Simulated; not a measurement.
# HfBF: from a guess to a relaxed structure

Aim: relax a trial structure of HfBF and see where it ends.

Method: DFT PBE, scalar-relativistic, plane waves, PAW.

### Step 1. The system as given

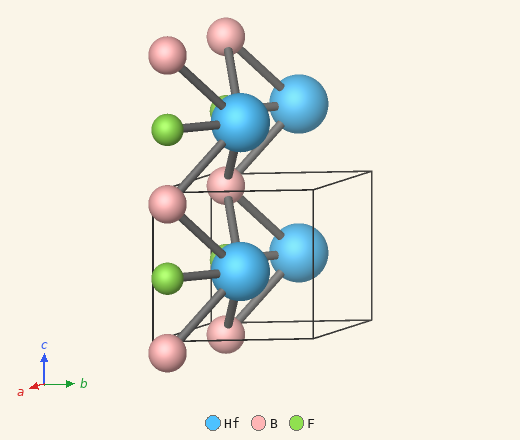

Start, viewed slightly off an axis; hafnium blue, boron pink, fluorine green. 2×1×2 cells are drawn. Atoms on the faces are drawn again on the opposite ones.

As a file:

```
CELL_PARAMETERS angstrom
3.70136 0.00000 0.00000
-1.85068 3.20547 0.00000
0.00000 0.00000 3.42002
ATOMIC_POSITIONS crystal
Hf 0.33333 0.66667 0.50000
B 0.66667 0.33333 0.00000
F 0.66667 0.33333 0.50000
```

A structure generator made this guess: random cell by space group and Wyckoff sites (P-6m2, No. 187). Its size is a rough estimate.

### Step 2. A first look at the guess

Input file input.yaml:

```yaml
crystal:
  lattice:
    - [3.70135727, 0.0, 0.0]
    - [-1.85067863, 3.20546942, 0.0]
    - [0.0, 0.0, 3.42001601]
  atoms:
    - { symbol: Hf, position: [0.33333333, 0.66666667, 0.5] }
    - { symbol: B, position: [0.66666667, 0.33333333, 0.0] }
    - { symbol: F, position: [0.66666667, 0.33333333, 0.5] }
basis:
  ecutwfc: 420
kpoints:
  mp_grid: { grid: [6, 6, 6] }
hamiltonian:
  xc: pbe
scf:
  occupations: { method: gaussian, width: 0.1 }
  lower_state_search: "off"
output:
  forces: true
  stress: true
  eigenvalues: true
```

Started as:

```
$ dft run input.yaml --threads 1 --pin off --max-ram 2560MiB --backend cpu --events-out ev --progress --plain --runs-dir out
```

The program printed, cut to the lines that bear on the results:

```text
Warning: RAYON_NUM_THREADS=1 ignored (pool sized by the plan → 1); use --threads N
[...]
Pseudopotentials: kind: paw
Pseudopotential: Hf, paw, valence charge 26, recommended cutoff 420 eV (normal), Hf.paw
Pseudopotential: B, paw, valence charge 3, recommended cutoff 420 eV (normal), B.paw
Pseudopotential: F, paw, valence charge 7, recommended cutoff 420 eV (normal), F.paw
Functional definition: PBE
[...]
Crystal: 3 atoms, lattice volume = 40.577 Å³
Basis set: ecut = 420 eV, 779 PW (Γ), exchange–correlation on 50×50×48 points (8 copies of the dense FFT grid, shifted against one another)
Bands: 22, of which v1, the nominal top of the filled ones, is band 18 counted from 1 (17 counted from 0)
Symmetry: 12 space group operations
[...]
SCF converged after 7 iterations
Free energy (F): -16681.431327 eV
[...]
E sigma→0 (E₀):  -16681.424795 eV
Entropy (-TS):   -0.013064 eV (-4.355 meV/atom)
Fermi energy:    14.721913 eV
[...]
--- Forces (eV/Å), atoms counted from 1 ---
  atom   1  Hf    -0.00000000    -0.00000000     0.00000000
  atom   2  B      0.00000000     0.00000000     0.00000000
  atom   3  F      0.00000000     0.00000000     0.00000000
[...]
--- Stress (GPa, compression-positive) ---
       12.135399       0.000000       0.000000
        0.000000      12.135399       0.000000
        0.000000       0.000000      13.831423
  P = ⅓ Tr σ = 12.7007 GPa (127.007 kbar)
--- Band table (eV; the first three rows and the last of 28) ---
[... band rows left out ...]
[...]
```

Wall time 3.6 s (1 thread of Arm Neoverse V1, shared host); peak memory 0.32 GiB.

Read-out: pressure 12.7 GPa, largest force 0.00 eV/Å, gap on this mesh none (metal). A guess like this is first relaxed loosely on the coarse mesh.

[end of part 1 of 3]
